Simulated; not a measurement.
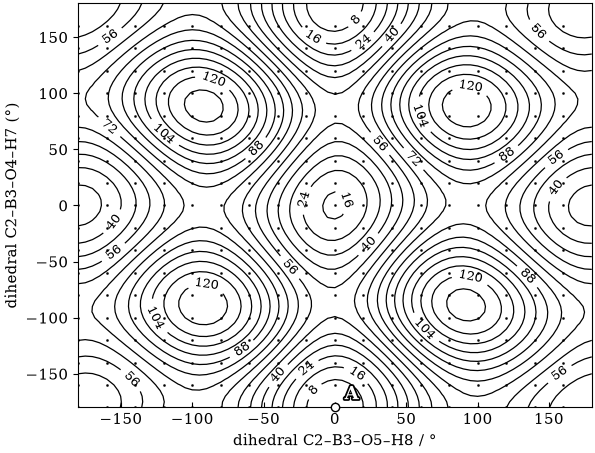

CH3BO3, SMILES O=CB(O)O. The first coordinate is: dihedral C2–B3–O5–H8; the second: dihedral C2–B3–O4–H7. Nothing is relaxed (all other coordinates rigid). Grid: 18 × 18 points; 320 points were computed and 4 follow by symmetry. Points are written as (first, second). Energies: kJ/mol, counted from the relaxed molecule at the same level. All numbers below come from RKS r2SCAN-D4/def2-SVP.

Drawn: contour lines labelled in kJ/mol (none above 128), dots at the grid points, the point A. Between grid points the surface is interpolated.

What is the easiest way out of the well at A, and how high is the barrier?

Answer. The easiest path leads from the well at (0°, −180°) to the well at (0°, 0°), about 14 kJ/mol higher. Its highest point lies about 50 kJ/mol above the bottom of the first well on the interpolated surface, at about (0°, 85°). Seen from the upper well the barrier is about 36 kJ/mol. The start is the relaxed structure and all else is held, so a fully relaxed path at this level can only be lower.

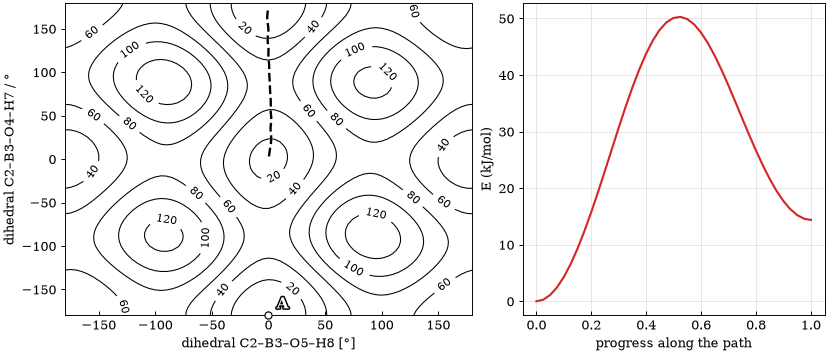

The picture shows contour lines labelled in kJ/mol (none above 140), a line along the lowest path, the energy along the path at the right. Between grid points the surface is interpolated.

Time and hardware: the run behind this (8 atoms in its input) took 26 min on one thread of Intel Xeon Platinum 8259CL (Skylake/Cascade Lake). Launch command: `dft run input.yaml --threads 1 --pin off --max-ram 2560MiB --backend cpu --events-out ev --progress --plain --runs-dir out`. The host was shared, and the program was a development build.
